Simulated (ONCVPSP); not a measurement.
**Tc: pseudopotential generation**

- system: technetium (Tc, Z = 43), core [Kr], reference valence 4d5 5s1.75 5p0.25, valence charge 7.
- method: ONCV potential, PBE, scalar-relativistic, made with ONCVPSP 4.0.1

**The input**
```
# ATOM AND REFERENCE CONFIGURATION
# atsym  z   nc   nv     iexc    psfile
  Tc 43.00    8    3        4      upf
#
#   n    l    f
    1    0    2.00
    2    0    2.00
    2    1    6.00
    3    0    2.00
    3    1    6.00
    3    2   10.00
    4    0    2.00
    4    1    6.00
    4    2    5.00
    5    0    1.75
    5    1    0.25
#
# PSEUDOPOTENTIAL AND OPTIMIZATION
# lmax
    2
#
#   l,   rc,      ep,       ncon, nbas, qcut
    0    2.40    0.00    4    7    3.20
    1    3.60    0.00    3    7    2.60
    2    1.70    0.00    3    7    8.20
#
# LOCAL POTENTIAL
# lloc, lpopt,  rc(5),   dvloc0
    4    5    1.35    4.00
#
# VANDERBILT-KLEINMAN-BYLANDER PROJECTORs
# l, nproj, debl
    0    2    3.80
    1    3    3.40
    2    3    3.30
#
# MODEL CORE CHARGE
# icmod, fcfact, rcfact
    1    0.55    0.00
#
# LOG DERIVATIVE ANALYSIS
# epsh1, epsh2, depsh
   -2.00    5.00    0.02
#
# OUTPUT GRID
# rlmax, drl
    6.00    0.01
#
# TEST CONFIGURATIONS
# ncnf
    4
# nvcnf
#   n    l    f
    3
    4    2    5.00
    5    0    2.00
    5    1    0.00
#
    3
    4    2    5.00
    5    0    1.00
    5    1    0.00
#
    3
    4    2    5.00
    5    0    0.00
    5    1    0.00
#
    3
    4    2    4.00
    5    0    2.00
    5    1    1.00
#
```

Run as:
```bash
oncvpsp.x < Tc.dat > Tc.out
```

**Log (extracts)**
```
ONCVPSP  (Optimized Norm-Conservinng Vanderbilt PSeudopotential)
scalar-relativistic version 4.0.1

#   n    l    f        energy (Ha)
    1    0    2.00    -7.6692660E+02
    2    0    2.00    -1.0943095E+02
    2    1    6.00    -9.7939080E+01
    3    0    2.00    -1.9073640E+01
    3    1    6.00    -1.5301137E+01
    3    2   10.00    -9.1971177E+00
    4    0    2.00    -2.7109413E+00
    4    1    6.00    -1.6806609E+00
    4    2    5.00    -2.5828695E-01
    5    0    1.75    -1.9451777E-01
    5    1    0.25    -5.8647667E-02

Reference configufation results
  iterations    25
  all-electron total energy (Ha)   -4.28555854D+03

Begin loop to  construct optimized pseudo wave functions
and semi-local pseudopoentials for all angular momenta

   Wellstate for l =  0  n =  8
     eigenvalue =   3.6055
     asymptotic potential =   4.1055
     half-point radius =  4.4208

Calculating optimized projector #   1

 for l=   0

    Fraction of norm inside rc  0.236319
    Optimizing pswf for qcut=   3.21 a_B^-1,  ecut=   5.14 Ha
    Residual kinetic energy error=  1.07D-04 Ha
 ERROR pspot:  first pseudo wave function has node,          program will stop
 ERROR pspot: try changing psp parameters for this l
```

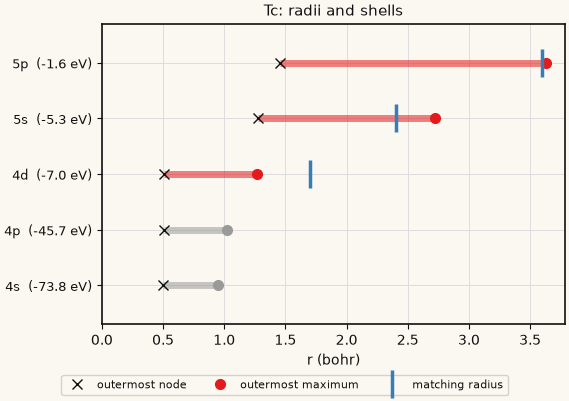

*Outer shells of the all-electron reference atom: each bar runs from the outermost node (or the nucleus) to the outermost maximum of u(r); the tick is the radius chosen for the pseudo-wave. Shells without a tick have no pseudo-wave of their own. Levels, nodes and maxima are from ld1.x, scalar-relativistic.*

- Radii against the shells: 4d: 1.70 bohr, outside the maximum; 5s: 2.40 bohr, between node and maximum; 5p: 3.60 bohr, between node and maximum.

**Outcome**

```tsv
quantity	value
outcome	ended with an error
hardware	1 CPU thread, shared host
wall time	0.52 s
```

**What went wrong**

The generator stopped with the message “ERROR pspot: first pseudo wave function has node, program will stop”. In words: the optimised pseudo-wave of the first projector has a node, so the radial equation cannot be inverted for a potential. It was at work on the s channel when it stopped.
